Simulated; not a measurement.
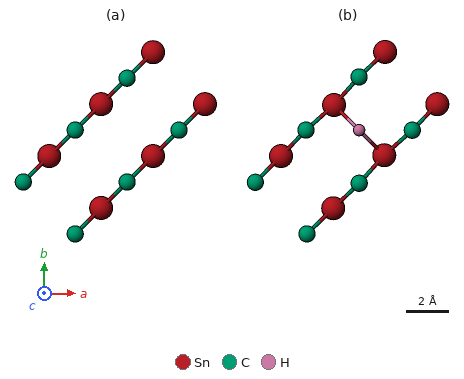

Left: perfect SnC. Right: the same region with one point defect, after relaxing the atoms in a supercell of 64 sites. The picture is a ball-and-stick view of the atoms within 5.4 Å of one point, in a slice 3.4 Å thick across the line of sight, seen along the c axis.

Computed with an electronic-structure code, DFT, PBEsol, PAW, plane waves. Settings: plane-wave cutoff 420 eV; k-point mesh 1 × 1 × 1; mesh shifted by (0.25, 0.25, 0.25); no spin polarisation. Fermi-Dirac smearing of 0.01 eV. A uniform background neutralises the charged cell. The axes drawn are those of the host's conventional cell.

> What kind of defect was made?

An extra hydrogen atom is put between the host's atoms (an interstitial).

The charge state of the cell is −1.

> What does the relaxation do around it?

The H atom starts at a place that has, in the undisturbed host, about 4 C at 2.17 to 2.18 Å, 6 Sn at 2.51 to 2.52 Å around it and ends with 4 Sn at 2.10 to 2.11 Å. Of the host's atoms, a tin atom moves furthest from its site, by 0.08 Å. The H atom itself moves about 2.21 Å from where it was put, the exact value depending on how a shift of the host is counted.

Limits of the set-up: the cell is charged, on a uniform background, and energies carry no finite-size correction.

Time and hardware: the PBEsol relaxation behind this (65 atoms in its input) took 9.8 s of wall time on one NVIDIA GB200 GPU, with 8 threads of Arm Neoverse V2. The command was `dft run in.yaml --threads 8 --pin off --max-ram 118750MiB --runs-dir r --events-out ev --progress --plain --backend cuda --devices 0, --max-vram 170GiB`. The machine was shared with other jobs. The program was a development build.
